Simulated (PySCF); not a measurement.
**Ag(CO)I (CAgIO): what the electrons do**

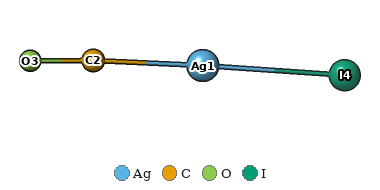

The molecule, with its atoms numbered as below. No frequency check shows the geometry to be a minimum.

Coordinates in Å:

```
Ag1      0.8630   -0.0227    0.0000
C2       2.8294   -0.0048    0.0000
O3       3.9585    0.0631    0.0000
I4      -1.6832    0.0112    0.0000
```

Part 1: Bonding charge

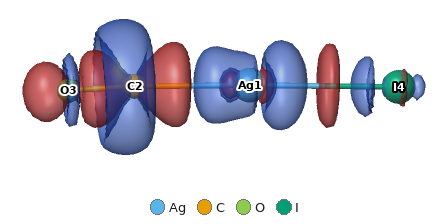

Deformation density (molecule less spherical, spin-averaged free atoms at the same positions), surfaces at ±0.04 e/Å³; red: gain, blue: loss.

PySCF calculation, PBE/def2-SVPD, gas phase; geometry: GFN2-xTB. Core potentials replace the inner electrons of Ag and I; spin–orbit coupling isn't included. This is a single-reference result, which may miss multireference character in this system.

Describe the bonding that the map shows.

Answer. C2–O3: +0.80 e/Å³ at the bond critical point (bond length 1.13 Å). Ag1–C2: +0.06 e/Å³ at the bond critical point (bond length 1.97 Å); up to 0.6 Å beside the axis the gain reaches +0.28 e/Å³. Ag1–I4: +0.05 e/Å³ at the bond critical point (bond length 2.55 Å). In all, 0.9 electrons gather in the regions of gain relative to the promolecule. A small or negative value marks a very polar bond, one between electron-rich atoms, whose free-atom densities already overlap strongly, a long bond to a heavier atom, or a closed-shell contact such as a hydrogen bond.

Part 2: Bond critical points

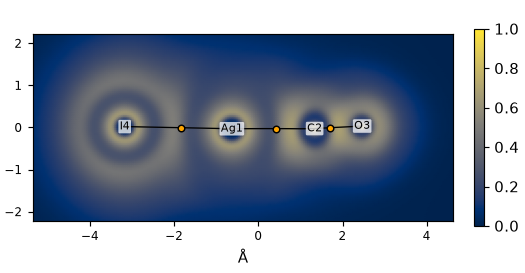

Localised orbital locator (LOL) in the molecular plane, with bond paths and bond critical points (dots).

Rank the bonds in the plane by LOL at their critical points.

Answer. C2–O3: about 0.42; Ag1–I4: about 0.42; Ag1–C2: about 0.38. Values above 0.5 mark slow, localised electrons, as in shared pairs; low values at a critical point mark a polar or closed-shell contact whose critical point lies between the shells.

Where along C2–O3 does the critical point lie?

Answer. 0.38 Å from C2 and 0.75 Å from O3.

Part 3: Electrostatic potential

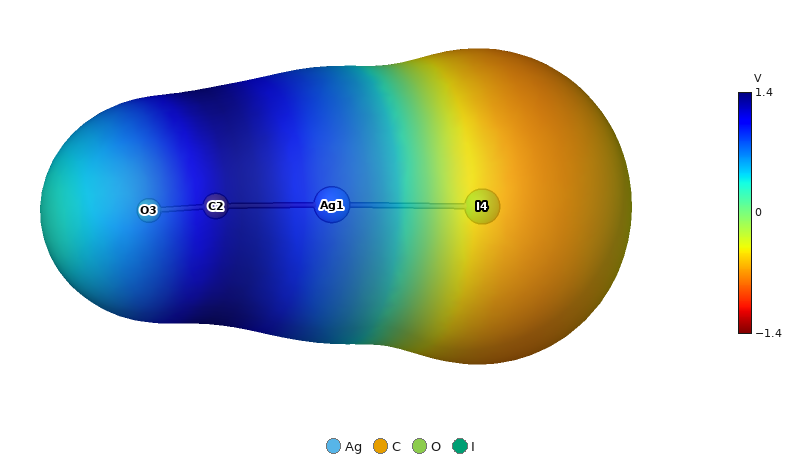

Electrostatic potential on the surface of electron density 0.001 a.u.

Where are the extremes of the potential on the surface?

Answer. Highest: 1.36 V, off the C2–O3 bond (1.8 to 2.1 Å from its atoms), and at like points elsewhere. Further maxima include −0.26 V, 2.3 Å from I4. Lowest: −0.74 V, 2.5 Å from I4, and at like points elsewhere. Further minima include 0.32 V, 1.7 Å from O3. The surface is sampled at points, so like sites can differ by a few per cent and only the strongest of them is named.

What volume does the surface enclose, and what is the dipole moment?

Answer. About 122 Å³; the dipole moment is 4.3 D.

Time and hardware: the PySCF run behind this (4 atoms in its input) took 37 s (wall time) on one thread of AMD EPYC (Zen 3). The host was shared with other jobs, which can slow a run.
